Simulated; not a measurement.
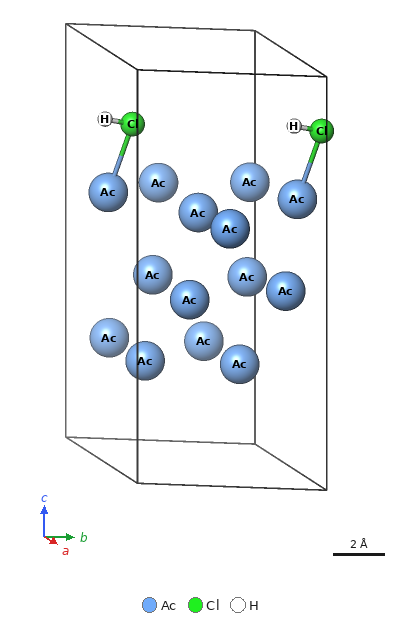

*The starting structure (ball-and-stick view of the cell of the calculation, with the vacuum cut short, seen slightly off an axis). An atom can appear more than once, as a periodic image.*

# Run report: Ac₁₂HCl, molecular dynamics (part 1 of 2)

- system: Ac₁₂HCl (slab, 14 atoms in the cell)
- method: DFT PBEsol, scalar-relativistic, plane waves, PAW, no spin polarisation

One setting was made poor on purpose. The input holds or restrains some coordinates. It belongs to a series of runs on one base structure; here: dynamics from the last frame of the run before.

## The program's output
```
Warning: md: disabling space-group detection — thermal motion breaks the input geometry's symmetry, so no spatial operation reduces the k-mesh or symmetrises the density; time reversal is kept, so that k and −k are solved as one point where they differ and the mesh holds both, and exact exchange and, on two spinor components, a DFT+U term hold to it where the run has them: on two components no moment then forms, and a state that bears one, which a typed moment (crystal.atoms[].spin; refused beside efield: under a hybrid functional) reaches, can lie lower, under hf by electronvolts; crystal.symmetry.detect: false (a key that needs symmetry detection or time reversal refuses this as the deck is read) with time_reversal: false beside it drops time reversal too
Engine: dft, x86_64-unknown-linux-gnu
Pseudopotentials: kind: paw
Pseudopotential: Ac, paw, valence charge 21, recommended cutoff 590 eV (normal), Ac.paw
Pseudopotential: Cl, paw, valence charge 7, recommended cutoff 420 eV (normal), Cl.paw
Pseudopotential: H, paw, valence charge 1, recommended cutoff 420 eV (normal), H.paw
Functional definition: PBEsol
  exchange = pbesol_x
  correlation = pbesol_c
Crystal: 14 atoms, lattice volume = 983.162 Å³
Basis set: ecut = 600 eV, 32679 PW (Γ), exchange–correlation on 144×144×360 points (8 copies of the dense FFT grid, shifted against one another)
Bands: 156, of which v1, the nominal top of the filled ones, is band 130 counted from 1 (129 counted from 0)
Symmetry: 1 space group operations
k-points: 4
Non-local potential: Ac, projectors of the file, l = 0: 3, l = 1: 3, l = 2: 3, l = 3: 3
Non-local potential: Cl, projectors of the file, l = 0: 2, l = 1: 2, l = 2: 2
Non-local potential: H, projectors of the file, l = 0: 2, l = 1: 1
PAW form: soft (Blöchl's): semilocal exchange-correlation on the pseudo side does not see the compensation charge
PAW frozen core: Ac, regenerated for the run's functional, and the local potential with it (the file was generated under x = pbe(κ = 0.804, μ = 0.2195149727645171), c = pbe(β = 0.06672455060314922))
PAW frozen core: Cl, regenerated for the run's functional, and the local potential with it (the file was generated under x = pbe(κ = 0.804, μ = 0.2195149727645171), c = pbe(β = 0.06672455060314922))
PAW one-centre angular grid: Ac, 590 points (default); XC on 64 Gauss nodes
PAW one-centre angular grid: Cl, 110 points (default); XC on 64 Gauss nodes
PAW one-centre angular grid: H, 110 points (default); XC on 64 Gauss nodes
Initial density: superposition of atomic densities (neutral atoms: chi_scale 0, normalization atom)
Initial wavefunctions: pseudopotential atomic-orbital guess
Functional: x = pbesol(κ = 0.804, μ = 0.12345679012345678), c = pbesol(β = 0.046)
SCF iter   1: F=—  HF=-191380.800118 eV  |F-HF|=—  |Δ(HF+E_count)|=         —  Δρ=2.11e-2  dr2=9.03e1  ethr=3.10e-3  ⟨swp⟩=10.5  Hψ=3032  notcnv=0
preconditioner: auto → LDOS  [metal: Δε(μ)=0.046 eV  Ē_g=11.676 eV  σ=0.100 eV  W_gap=0.11  n_scr=188 (ndim 8)  ℏωp=12.8 eV  f_vac=0.418  D(μ)=15.36/eV (n_scr^D=70)  β→1.0]
SCF iter   2: F=—  HF=-191374.498065 eV  |F-HF|=—  |Δ(HF+E_count)|=    6.30e0  Δρ=1.44e-2  dr2=4.59e1  ethr=3.10e-3  ⟨swp⟩=13.8  Hψ=2636  notcnv=0  defer=4
SCF iter   3: F=—  HF=-191372.428342 eV  |F-HF|=—  |Δ(HF+E_count)|=    2.07e0  Δρ=4.35e-3  dr2=3.11e0  ethr=3.10e-3  ⟨swp⟩=11.0  Hψ=1477  notcnv=0  defer=3
SCF iter   4: F=—  HF=-191372.163784 eV  |F-HF|=—  |Δ(HF+E_count)|=   2.65e-1  Δρ=1.71e-3  dr2=1.89e-1  ethr=1.20e-3  ⟨swp⟩=8.2  Hψ=1099  notcnv=0  defer=6
SCF iter   5: F=—  HF=-191372.149427 eV  |F-HF|=—  |Δ(HF+E_count)|=   1.44e-2  Δρ=7.94e-4  dr2=1.26e-2  ethr=7.29e-5  ⟨swp⟩=3.5  Hψ=982  notcnv=0  defer=1
SCF iter   6: F=—  HF=-191372.147950 eV  |F-HF|=—  |Δ(HF+E_count)|=   1.48e-3  Δρ=2.27e-4  dr2=1.19e-3  ethr=4.83e-6  ⟨swp⟩=2.8  Hψ=990  notcnv=0  defer=1
SCF iter   7: F=—  HF=-191372.148040 eV  |F-HF|=—  |Δ(HF+E_count)|=   9.06e-5  Δρ=9.61e-5  dr2=3.60e-4  ethr=4.58e-7  ⟨swp⟩=2.2  Hψ=912  notcnv=0
SCF iter   8: F=—  HF=-191372.148026 eV  |F-HF|=—  |Δ(HF+E_count)|=   1.43e-5  Δρ=3.38e-5  dr2=7.59e-5  ethr=1.38e-7  ⟨swp⟩=2.0  Hψ=871  notcnv=0
SCF iter   9: F=—  HF=-191372.148043 eV  |F-HF|=—  |Δ(HF+E_count)|=   1.71e-5  Δρ=1.21e-5  dr2=3.28e-6  ethr=2.92e-8  ⟨swp⟩=2.0  Hψ=878  notcnv=0
SCF iter  10: F=—  HF=-191372.149047 eV  |F-HF|=—  |Δ(HF+E_count)|=   1.00e-3  Δρ=4.49e-6  dr2=3.91e-7  ethr=1.26e-9  ⟨swp⟩=3.0  Hψ=989  notcnv=0
SCF iter  11: F=—  HF=-191372.149047 eV  |F-HF|=—  |Δ(HF+E_count)|=   1.52e-7  Δρ=1.48e-6  dr2=5.81e-8  ethr=1.51e-10  ⟨swp⟩=2.2  Hψ=918  notcnv=0
SCF iter  12: F=-191372.149047 eV  HF=-191372.149047 eV  |F-HF|=2.07e-9  |Δ(HF+E_count)|=   2.15e-8  Δρ=6.43e-7  dr2=9.32e-9  ethr=5.38e-12  ⟨swp⟩=6.0  Hψ=2329  notcnv=0
SCF 1 converged in 12 iterations: F = -191372.149047 eV  dr2 = 9.32e-9
  greatest PAW one-centre occupation: 0.994 electrons in one spin orbital (limit 2), on the Ac atom at site 4 (counted from 0), in its partial waves of l = 2
md step     0: t =     0.00 fs  T =  1400.0 K  F+E_penalty+E_count = -191372.14904743 eV  E_kin = 1.809640 eV  (12 SCF iters)
Initial density: handed on by an earlier stage of this run
Initial wavefunctions: those handed on with the density
iter 1 solved again at ethr=7.28e-5 eV; its pass at ethr=3.10e-3 eV (dr2=1.89e-1 eV) is discarded
SCF iter   1: F=—  HF=-191371.475029 eV  |F-HF|=—  |Δ(HF+E_count)|=         —  Δρ=5.73e-3  dr2=1.92e-1  ethr=7.28e-5  ⟨swp⟩=2.2  Hψ=3569  notcnv=0
preconditioner: auto → LDOS  [metal: Δε(μ)=0.014 eV  Ē_g=11.609 eV  σ=0.100 eV  W_gap=0.03  n_scr=188 (ndim 8)  ℏωp=12.6 eV  f_vac=0.437  D(μ)=21.75/eV (n_scr^D=138)  β→1.0]
SCF iter   2: F=—  HF=-191371.455960 eV  |F-HF|=—  |Δ(HF+E_count)|=   1.91e-2  Δρ=2.45e-3  dr2=7.58e-2  ethr=7.28e-5  ⟨swp⟩=3.0  Hψ=1118  notcnv=0
SCF iter   3: F=—  HF=-191371.429409 eV  |F-HF|=—  |Δ(HF+E_count)|=   2.66e-2  Δρ=5.35e-4  dr2=3.96e-3  ethr=2.92e-5  ⟨swp⟩=3.0  Hψ=985  notcnv=0
SCF iter   4: F=—  HF=-191371.428418 eV  |F-HF|=—  |Δ(HF+E_count)|=   9.91e-4  Δρ=1.12e-4  dr2=3.82e-4  ethr=1.52e-6  ⟨swp⟩=3.0  Hψ=868  notcnv=0
SCF iter   5: F=—  HF=-191371.428457 eV  |F-HF|=—  |Δ(HF+E_count)|=   3.86e-5  Δρ=5.26e-5  dr2=7.64e-5  ethr=1.47e-7  ⟨swp⟩=3.0  Hψ=870  notcnv=0
SCF iter   6: F=—  HF=-191371.428500 eV  |F-HF|=—  |Δ(HF+E_count)|=   4.26e-5  Δρ=1.36e-5  dr2=6.25e-6  ethr=2.94e-8  ⟨swp⟩=3.0  Hψ=907  notcnv=0
SCF iter   7: F=—  HF=-191371.429496 eV  |F-HF|=—  |Δ(HF+E_count)|=   9.97e-4  Δρ=5.40e-6  dr2=1.52e-6  ethr=2.40e-9  ⟨swp⟩=3.0  Hψ=896  notcnv=0
SCF iter   8: F=—  HF=-191371.429497 eV  |F-HF|=—  |Δ(HF+E_count)|=   3.07e-7  Δρ=3.54e-6  dr2=2.20e-7  ethr=5.85e-10  ⟨swp⟩=2.5  Hψ=918  notcnv=0
SCF iter   9: F=-191371.429497 eV  HF=-191371.429497 eV  |F-HF|=9.31e-10  |Δ(HF+E_count)|=   4.47e-8  Δρ=6.76e-7  dr2=1.36e-8  ethr=5.38e-12  ⟨swp⟩=4.0  Hψ=2874  notcnv=0
SCF 2 converged in 9 iterations: F = -191371.429497 eV  dr2 = 1.36e-8
md step     1: t =     3.00 fs  T =  1417.1 K  F+E_penalty+E_count = -191371.42949653 eV  E_kin = 1.831708 eV  (9 SCF iters)
[... from here on the SCF iterations and repeated set-up lines of each step are left out, up to the last step ...]
md step     2: t =     6.00 fs  T =  2093.8 K  F+E_penalty+E_count = -191371.59511598 eV  E_kin = 2.706425 eV  (13 SCF iters)
md step     3: t =     9.00 fs  T =  1665.3 K  F+E_penalty+E_count = -191371.09863682 eV  E_kin = 2.152522 eV  (15 SCF iters)
md step     4: t =    12.00 fs  T =  1516.3 K  F+E_penalty+E_count = -191370.89607114 eV  E_kin = 1.959964 eV  (14 SCF iters)
md step     5: t =    15.00 fs  T =  1602.5 K  F+E_penalty+E_count = -191370.81081529 eV  E_kin = 2.071335 eV  (11 SCF iters)
md step     6: t =    18.00 fs  T =  1544.7 K  F+E_penalty+E_count = -191370.80382466 eV  E_kin = 1.996623 eV  (8 SCF iters)
md step     7: t =    21.00 fs  T =  1642.0 K  F+E_penalty+E_count = -191370.89208411 eV  E_kin = 2.122491 eV  (9 SCF iters)
md step     8: t =    24.00 fs  T =  1665.5 K  F+E_penalty+E_count = -191371.07968612 eV  E_kin = 2.152767 eV  (8 SCF iters)
md step     9: t =    27.00 fs  T =  1776.0 K  F+E_penalty+E_count = -191371.36663961 eV  E_kin = 2.295627 eV  (9 SCF iters)
md step    10: t =    30.00 fs  T =  1980.8 K  F+E_penalty+E_count = -191371.79319638 eV  E_kin = 2.560436 eV  (8 SCF iters)
md step    11: t =    33.00 fs  T =  2524.1 K  F+E_penalty+E_count = -191372.34117868 eV  E_kin = 3.262611 eV  (8 SCF iters)
md step    12: t =    36.00 fs  T =  2313.6 K  F+E_penalty+E_count = -191372.35231302 eV  E_kin = 2.990495 eV  (9 SCF iters)
md step    13: t =    39.00 fs  T =  1344.0 K  F+E_penalty+E_count = -191370.67876912 eV  E_kin = 1.737251 eV  (10 SCF iters)
md step    14: t =    42.00 fs  T =  2356.2 K  F+E_penalty+E_count = -191372.30898945 eV  E_kin = 3.045640 eV  (9 SCF iters)
md step    15: t =    45.00 fs  T =  2570.8 K  F+E_penalty+E_count = -191372.24240919 eV  E_kin = 3.323017 eV  (9 SCF iters)
md step    16: t =    48.00 fs  T =  2289.0 K  F+E_penalty+E_count = -191371.69836255 eV  E_kin = 2.958784 eV  (9 SCF iters)
md step    17: t =    51.00 fs  T =  1888.4 K  F+E_penalty+E_count = -191371.29947797 eV  E_kin = 2.440885 eV  (9 SCF iters)
md step    18: t =    54.00 fs  T =  1697.6 K  F+E_penalty+E_count = -191371.08162075 eV  E_kin = 2.194279 eV  (10 SCF iters)
md step    19: t =    57.00 fs  T =  1566.3 K  F+E_penalty+E_count = -191370.98968618 eV  E_kin = 2.024622 eV  (9 SCF iters)
md step    20: t =    60.00 fs  T =  1435.5 K  F+E_penalty+E_count = -191370.96141829 eV  E_kin = 1.855591 eV  (9 SCF iters)
md step    21: t =    63.00 fs  T =  1382.8 K  F+E_penalty+E_count = -191370.97268791 eV  E_kin = 1.787441 eV  (6 SCF iters)
md step    22: t =    66.00 fs  T =  1222.7 K  F+E_penalty+E_count = -191371.01884493 eV  E_kin = 1.580426 eV  (7 SCF iters)
md step    23: t =    69.00 fs  T =  1268.5 K  F+E_penalty+E_count = -191371.10657117 eV  E_kin = 1.639649 eV  (7 SCF iters)
md step    24: t =    72.00 fs  T =  1342.9 K  F+E_penalty+E_count = -191371.24488177 eV  E_kin = 1.735839 eV  (7 SCF iters)
md step    25: t =    75.00 fs  T =  1505.3 K  F+E_penalty+E_count = -191371.46108360 eV  E_kin = 1.945721 eV  (9 SCF iters)
md step    26: t =    78.00 fs  T =  1821.2 K  F+E_penalty+E_count = -191371.81881859 eV  E_kin = 2.354117 eV  (8 SCF iters)
md step    27: t =    81.00 fs  T =  2172.7 K  F+E_penalty+E_count = -191372.44586680 eV  E_kin = 2.808433 eV  (8 SCF iters)
md step    28: t =    84.00 fs  T =  2960.0 K  F+E_penalty+E_count = -191373.32482244 eV  E_kin = 3.826128 eV  (10 SCF iters)
md step    29: t =    87.00 fs  T =  3313.4 K  F+E_penalty+E_count = -191373.89482220 eV  E_kin = 4.282874 eV  (9 SCF iters)
md step    30: t =    90.00 fs  T =  3127.0 K  F+E_penalty+E_count = -191373.60145150 eV  E_kin = 4.041913 eV  (9 SCF iters)
md step    31: t =    93.00 fs  T =  2362.0 K  F+E_penalty+E_count = -191372.66783296 eV  E_kin = 3.053112 eV  (10 SCF iters)
md step    32: t =    96.00 fs  T =  2720.9 K  F+E_penalty+E_count = -191373.30008869 eV  E_kin = 3.517042 eV  (9 SCF iters)
md step    33: t =    99.00 fs  T =  3188.0 K  F+E_penalty+E_count = -191373.92324059 eV  E_kin = 4.120859 eV  (10 SCF iters)
md step    34: t =   102.00 fs  T =  2506.0 K  F+E_penalty+E_count = -191373.49543209 eV  E_kin = 3.239202 eV  (9 SCF iters)
md step    35: t =   105.00 fs  T =  2099.2 K  F+E_penalty+E_count = -191373.06679442 eV  E_kin = 2.713457 eV  (9 SCF iters)
md step    36: t =   108.00 fs  T =  2066.2 K  F+E_penalty+E_count = -191372.84123232 eV  E_kin = 2.670806 eV  (10 SCF iters)
md step    37: t =   111.00 fs  T =  2448.6 K  F+E_penalty+E_count = -191373.37559972 eV  E_kin = 3.165006 eV  (10 SCF iters)
md step    38: t =   114.00 fs  T =  2186.5 K  F+E_penalty+E_count = -191373.57439491 eV  E_kin = 2.826223 eV  (10 SCF iters)
md step    39: t =   117.00 fs  T =  1260.8 K  F+E_penalty+E_count = -191371.16549856 eV  E_kin = 1.629672 eV  (10 SCF iters)
md step    40: t =   120.00 fs  T =  2705.1 K  F+E_penalty+E_count = -191373.51892574 eV  E_kin = 3.496573 eV  (10 SCF iters)
md step    41: t =   123.00 fs  T =  1851.0 K  F+E_penalty+E_count = -191371.91742730 eV  E_kin = 2.392562 eV  (10 SCF iters)
md step    42: t =   126.00 fs  T =  1436.7 K  F+E_penalty+E_count = -191371.16853224 eV  E_kin = 1.857044 eV  (10 SCF iters)
md step    43: t =   129.00 fs  T =  1495.7 K  F+E_penalty+E_count = -191371.60358013 eV  E_kin = 1.933381 eV  (9 SCF iters)
md step    44: t =   132.00 fs  T =  1680.8 K  F+E_penalty+E_count = -191371.88567498 eV  E_kin = 2.172549 eV  (9 SCF iters)
md step    45: t =   135.00 fs  T =  2164.6 K  F+E_penalty+E_count = -191372.30221179 eV  E_kin = 2.797915 eV  (8 SCF iters)
md step    46: t =   138.00 fs  T =  3011.2 K  F+E_penalty+E_count = -191373.56596115 eV  E_kin = 3.892261 eV  (9 SCF iters)
md step    47: t =   141.00 fs  T =  3577.5 K  F+E_penalty+E_count = -191374.28139208 eV  E_kin = 4.624226 eV  (10 SCF iters)
md step    48: t =   144.00 fs  T =  3157.4 K  F+E_penalty+E_count = -191373.54995988 eV  E_kin = 4.081305 eV  (10 SCF iters)
md step    49: t =   147.00 fs  T =  2698.8 K  F+E_penalty+E_count = -191372.82732105 eV  E_kin = 3.488487 eV  (9 SCF iters)
md step    50: t =   150.00 fs  T =  2542.5 K  F+E_penalty+E_count = -191372.87679160 eV  E_kin = 3.286422 eV  (10 SCF iters)
md step    51: t =   153.00 fs  T =  2307.0 K  F+E_penalty+E_count = -191372.19012341 eV  E_kin = 2.982027 eV  (9 SCF iters)
md step    52: t =   156.00 fs  T =  3474.5 K  F+E_penalty+E_count = -191373.72762632 eV  E_kin = 4.491162 eV  (10 SCF iters)
md step    53: t =   159.00 fs  T =  3056.9 K  F+E_penalty+E_count = -191373.33438176 eV  E_kin = 3.951372 eV  (9 SCF iters)
md step    54: t =   162.00 fs  T =  2577.9 K  F+E_penalty+E_count = -191372.89940493 eV  E_kin = 3.332158 eV  (10 SCF iters)
md step    55: t =   165.00 fs  T =  2236.0 K  F+E_penalty+E_count = -191372.29134575 eV  E_kin = 2.890217 eV  (10 SCF iters)
md step    56: t =   168.00 fs  T =  2033.8 K  F+E_penalty+E_count = -191371.96880565 eV  E_kin = 2.628866 eV  (9 SCF iters)
md step    57: t =   171.00 fs  T =  2188.5 K  F+E_penalty+E_count = -191372.09798520 eV  E_kin = 2.828868 eV  (9 SCF iters)
md step    58: t =   174.00 fs  T =  2215.4 K  F+E_penalty+E_count = -191372.35386976 eV  E_kin = 2.863661 eV  (10 SCF iters)
md step    59: t =   177.00 fs  T =  2683.7 K  F+E_penalty+E_count = -191372.82800358 eV  E_kin = 3.468935 eV  (10 SCF iters)
md step    60: t =   180.00 fs  T =  2961.6 K  F+E_penalty+E_count = -191373.40605338 eV  E_kin = 3.828214 eV  (9 SCF iters)
md step    61: t =   183.00 fs  T =  3521.4 K  F+E_penalty+E_count = -191373.94991292 eV  E_kin = 4.551734 eV  (9 SCF iters)
md step    62: t =   186.00 fs  T =  3615.8 K  F+E_penalty+E_count = -191374.14438748 eV  E_kin = 4.673790 eV  (9 SCF iters)
md step    63: t =   189.00 fs  T =  2696.5 K  F+E_penalty+E_count = -191372.81958188 eV  E_kin = 3.485514 eV  (10 SCF iters)
md step    64: t =   192.00 fs  T =  2517.5 K  F+E_penalty+E_count = -191372.86372788 eV  E_kin = 3.254138 eV  (10 SCF iters)
md step    65: t =   195.00 fs  T =  3215.4 K  F+E_penalty+E_count = -191373.79363594 eV  E_kin = 4.156276 eV  (10 SCF iters)
md step    66: t =   198.00 fs  T =  3000.3 K  F+E_penalty+E_count = -191373.58205853 eV  E_kin = 3.878229 eV  (9 SCF iters)
md step    67: t =   201.00 fs  T =  3048.4 K  F+E_penalty+E_count = -191373.48345537 eV  E_kin = 3.940401 eV  (9 SCF iters)
md step    68: t =   204.00 fs  T =  2927.0 K  F+E_penalty+E_count = -191373.37328407 eV  E_kin = 3.783476 eV  (9 SCF iters)
SCF 70 converged in 11 iterations: F = -191373.338233 eV  dr2 = 2.20e-9
md step    69: t =   207.00 fs  T =  2886.9 K  F+E_penalty+E_count = -191373.33823296 eV  E_kin = 3.731620 eV  (11 SCF iters)
iter 1 solved again at ethr=1.57e-4 eV; its pass at ethr=3.10e-3 eV (dr2=4.09e-1 eV) is discarded
SCF iter   1: F=—  HF=-191373.607572 eV  |F-HF|=—  |Δ(HF+E_count)|=         —  Δρ=4.47e-3  dr2=4.15e-1  ethr=1.57e-4  ⟨swp⟩=2.0  Hψ=3747  notcnv=0
preconditioner: auto → LDOS  [metal: Δε(μ)=0.022 eV  Ē_g=11.559 eV  σ=0.100 eV  W_gap=0.05  n_scr=188 (ndim 8)  ℏωp=12.8 eV  f_vac=0.442  D(μ)=21.10/eV (n_scr^D=138)  β→1.0]
SCF iter   2: F=—  HF=-191373.486641 eV  |F-HF|=—  |Δ(HF+E_count)|=   1.21e-1  Δρ=9.97e-4  dr2=1.10e-2  ethr=1.57e-4  ⟨swp⟩=2.8  Hψ=805  notcnv=0
SCF iter   3: F=—  HF=-191373.493355 eV  |F-HF|=—  |Δ(HF+E_count)|=   6.71e-3  Δρ=4.47e-4  dr2=3.38e-3  ethr=4.25e-6  ⟨swp⟩=2.0  Hψ=1164  notcnv=0
SCF iter   4: F=—  HF=-191373.492959 eV  |F-HF|=—  |Δ(HF+E_count)|=   3.96e-4  Δρ=2.22e-4  dr2=6.39e-4  ethr=1.30e-6  ⟨swp⟩=3.0  Hψ=1073  notcnv=0
SCF iter   5: F=—  HF=-191373.492813 eV  |F-HF|=—  |Δ(HF+E_count)|=   1.46e-4  Δρ=3.20e-5  dr2=1.75e-5  ethr=2.46e-7  ⟨swp⟩=2.0  Hψ=1065  notcnv=0
SCF iter   6: F=—  HF=-191373.493869 eV  |F-HF|=—  |Δ(HF+E_count)|=   1.06e-3  Δρ=1.70e-5  dr2=4.07e-6  ethr=6.74e-9  ⟨swp⟩=3.0  Hψ=1273  notcnv=0
SCF iter   7: F=—  HF=-191373.493869 eV  |F-HF|=—  |Δ(HF+E_count)|=   4.70e-7  Δρ=3.89e-6  dr2=2.88e-7  ethr=1.57e-9  ⟨swp⟩=2.0  Hψ=1149  notcnv=0
SCF iter   8: F=—  HF=-191373.493869 eV  |F-HF|=—  |Δ(HF+E_count)|=   1.45e-7  Δρ=1.62e-6  dr2=4.08e-8  ethr=1.11e-10  ⟨swp⟩=3.0  Hψ=1071  notcnv=0
SCF iter   9: F=-191373.493869 eV  HF=-191373.493869 eV  |F-HF|=1.75e-9  |Δ(HF+E_count)|=   9.43e-9  Δρ=5.22e-7  dr2=4.78e-9  ethr=5.38e-12  ⟨swp⟩=5.8  Hψ=2247  notcnv=0
SCF 71 converged in 9 iterations: F = -191373.493869 eV  dr2 = 4.78e-9
md step    70: t =   210.00 fs  T =  3201.3 K  F+E_penalty+E_count = -191373.49386871 eV  E_kin = 4.137979 eV  (9 SCF iters)
```

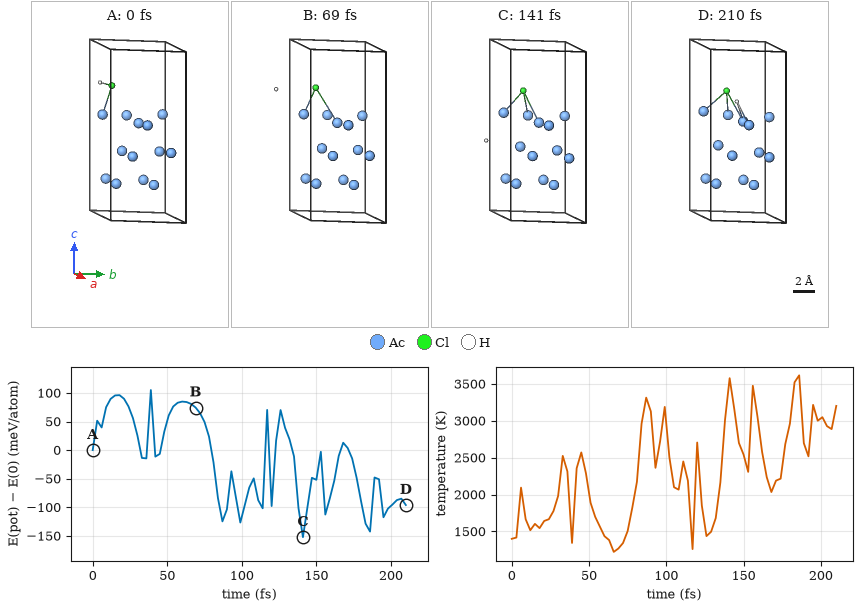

*Frames of the molecular dynamics (ball-and-stick, simulation cell, with the vacuum cut short, seen slightly off an axis) above the curves, on which the letters mark them.*

The trajectory kept here has 71 frames over 210 fs. The temperature starts at 1400 K, ranges from 1223 to 3616 K and averages 2576 K over the second half. The potential energy ends 96.1 meV/atom below its first value. With the common drift removed, the root-mean-square displacement is 1.32 Å, and H14 has moved furthest (4.19 Å).

```
SCF converged after 9 iterations
Free energy (F): -191373.493869 eV
Harris-Foulkes:  -191373.493869 eV  (|F-HF|=1.75e-9)
Internal energy: -191372.811195 eV  (E = F + TS)
E sigma→0 (E₀):  -191373.152532 eV
Entropy (-TS):   -0.682673 eV (-48.762 meV/atom)
Fermi energy:    5.322222 eV
--- Per-component energies (eV) ---
  E_band       = -9606.443075
  E_kinetic    = 4942.546381
  E_local      = -157377.014251  (includes V_loc(G=0)·N_el)
  E_nonlocal   = 7641.791907
  E_hartree    = 71623.694110
  E_xc         = -7474.436139
  E_vxc        = -2812.247409  (∫ρ·V_xc dr)
  E_paw        = -138393.954775  (= ΣΔE_a)
  E_vpaw       = -5248.911285  (= ΣTr[D̂ρ^β])
  E_aug_tail   = 0.007989  (compensation charges beyond the density's cutoff)
  E_ewald      = 27661.621442
  E_core_change = 2.932139  (= ΣΔE_core)
  E_smearing   = -0.682673  (= −TS)
  E_closure    = 0.000000  (closes the sum)
  Σ components = -191373.493869   (vs F -191373.493869, Δ=0.00e0)
--- Forces (eV/Å), atoms counted from 1 ---
  atom   1  Ac     0.07912859     0.20892562    -0.15677157
  atom   2  Ac    -0.24830416     0.15252178    -0.17464706
  atom   3  Ac    -0.01265662    -0.25094420    -0.28040025
  atom   4  Ac    -0.20209618    -0.13866199    -0.59604887
  atom   5  Ac    -0.13879918     0.16399526    -0.09506689
  atom   6  Ac     0.41652249     0.80533990    -0.16930722
  atom   7  Ac     0.63086525    -0.23603760     0.69818948
  atom   8  Ac    -0.35477396    -0.52888518     0.35657670
  atom   9  Ac    -0.89054379    -0.20772115     0.13904830
  atom  10  Ac     0.40719143     0.93501681     0.60460895
  atom  11  Ac     1.47062377     0.40366736     1.23271838
  atom  12  Ac    -1.25504460    -0.94872091     0.83820958
  atom  13  Cl     0.00716431    -0.36627814    -1.02623880
  atom  14  H      0.09072705     0.00778898    -1.37086927
  max |Σ_I F_I| component: 6.55e-6 eV/Å
--- MD trajectory: 70 steps, t = 0.0 → 210.0 fs ---
  final state: T = 3201.3 K   F+E_penalty+E_count = -191373.49386871 eV   E_kin = 4.137979 eV
```

The PBEsol dynamics run behind this (14 atoms in its input) needed 22 min of wall time on 4 threads of Intel Xeon Platinum 8488C (Sapphire Rapids), with a peak memory of 6.6 GiB. The command was `dft run input.yaml --threads 4 --pin off --max-ram 10240MiB --backend cpu --events-out ev --progress --plain --runs-dir out`. The host was shared, and the program was a development build.
